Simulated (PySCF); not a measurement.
## Electronic structure of CH2F3Ga (GaH2(CF3)) in real space

```yaml
atoms:
  - { symbol: Ga, position_ang: [0.5757, 1.0154, 0.0128] }
  - { symbol: H, position_ang: [2.1306, 0.9176, -0.1078] }
  - { symbol: H, position_ang: [-0.2445, 2.3439, 0.0709] }
  - { symbol: C, position_ang: [-0.4346, -0.7362, 0.0257] }
  - { symbol: F, position_ang: [0.1505, -1.6721, 0.7932] }
  - { symbol: F, position_ang: [-0.4694, -1.2280, -1.2318] }
  - { symbol: F, position_ang: [-1.7084, -0.6406, 0.4370] }
```

Geometry: PBE0-D3(BJ)/def2-SVP.

All numbers below come from CAM-B3LYP/def2-SVPD, SCF density, gas phase in PySCF.

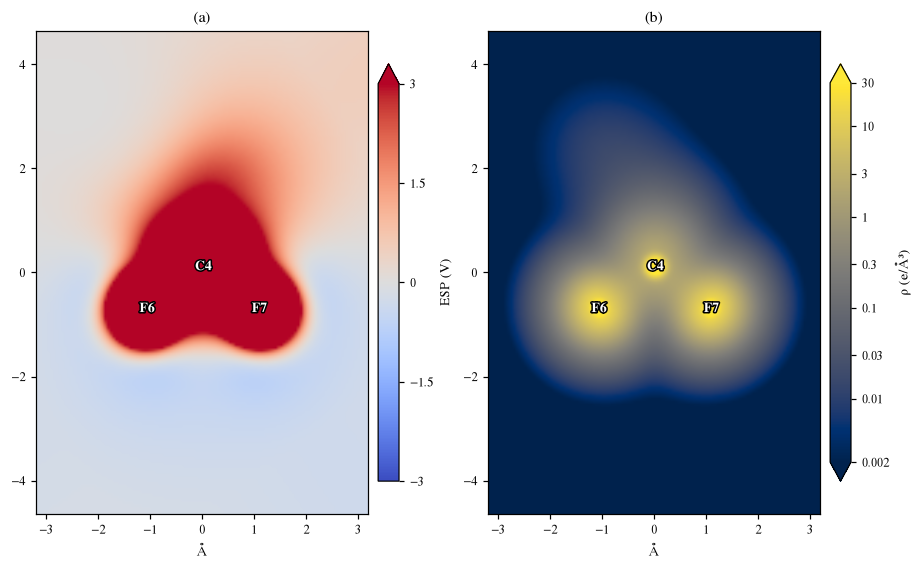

Figure 1. (a) molecular electrostatic potential; (b) total electron density on the plane of atoms F6, C4 and F7.

Question: What do the fields say about this system?

Answer:
- The section cuts through C and F sites.
- C–F (1.34 Å): ρ is about 2.3 e/Å³ halfway.
- In this plane, outside the dense part of the molecule, the potential is most negative (−0.7 V) near F7.

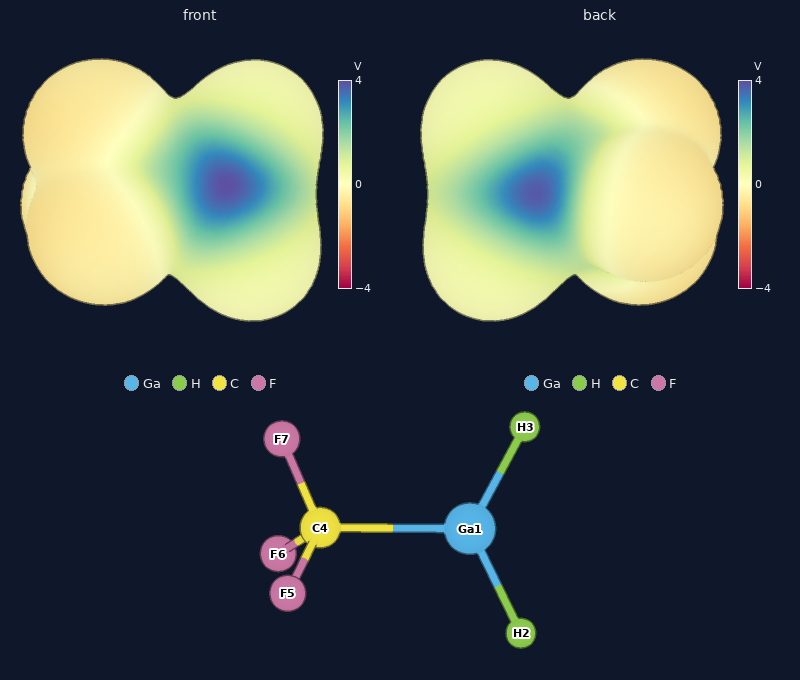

Figure 2. The electrostatic potential painted on the density surface at 0.002 e/bohr³, seen from the front and from behind; red is negative and blue positive. The bare structure is drawn below in the same view.

Question: Where is the surface potential most negative and most positive?

Answer: The most negative region (about −0.7 V) lies over F5, F6 and F7, the most positive (about +3.8 V) over Ga1.

The TDDFT CAM-B3LYP/def2-SVPD run behind this (7 atoms in its input) took 14 s on one thread (processor not recorded).
